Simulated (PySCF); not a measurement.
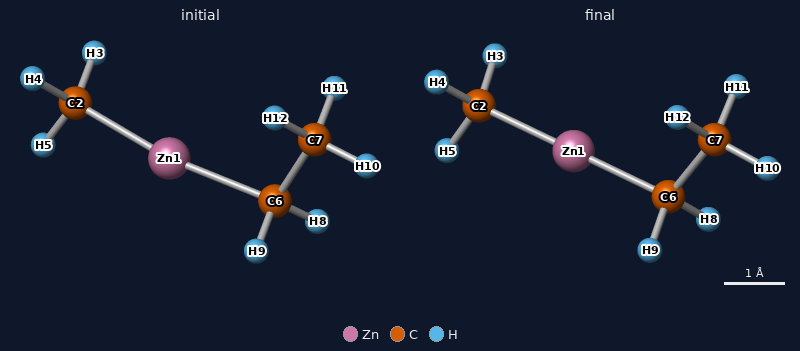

The structure of C$_{3}$H$_{8}$Zn before (left) and after (right) a relaxation, at one scale.

The picture is a ball-and-stick view, seen at a tilt.

The start comes from GFN2-xTB. Its atoms were then displaced at random by about 0.03 Å.

Theory: PySCF, PBE0-D3(BJ)/def2-SVP geometry optimisation, gas phase. 

> Describe what moved and what it gained.

H8 moves most after the best rigid fit: 0.20 Å. Largest moves by element: H 0.20 Å, Zn 0.14 Å, C 0.13 Å. Some distances before and after: Zn1–C6 2.091 → 1.959 Å, C2–H4 1.194 → 1.103 Å, Zn1–C2 2.038 → 1.949 Å, C6–H8 1.041 → 1.105 Å. Bond angles that change, for instance: C2–Zn1–C6 172.0° → 179.8°, Zn1–C6–H8 114.5° → 107.8°, C6–C7–H11 107.4° → 112.1°. Over 6 geometry steps the energy falls by 11.4 kcal/mol.

Cost: the PBE0-D3(BJ)/def2-SVP geometry optimisation behind this (12 atoms in its input) took 57 s of wall time on one thread of Intel Xeon Platinum 8259CL, with a peak memory of 0.46 GiB. The host was shared with other jobs.
